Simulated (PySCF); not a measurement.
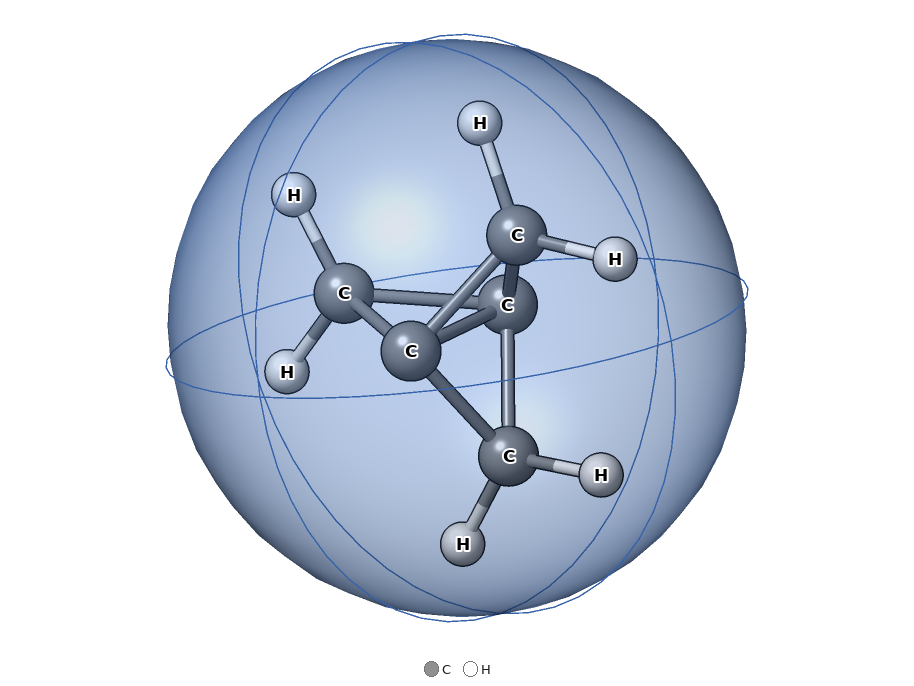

The ellipsoid shows the static dipole polarisability: its half-axes are proportional to the principal values. Geometry: a frame of a GFN2-xTB molecular-dynamics simulation, not a minimum. Computed with PBE0/def2-SVPD (PySCF 2.14.0).

Question. Give the principal values, the mean and the anisotropy.

Answer. Principal values 49.0, 51.2, 53.3 bohr³; mean 51.2 bohr³ (7.58 Å³); anisotropy 3.7 bohr³, so the longest axis is 1.09 times the shortest.

The TDDFT PBE0/def2-SVPD run behind this (11 atoms in its input) took 16 s (wall time) on one thread of Arm Neoverse N1, with a peak memory of 0.62 GiB. The host was shared with other jobs, which can slow a run.
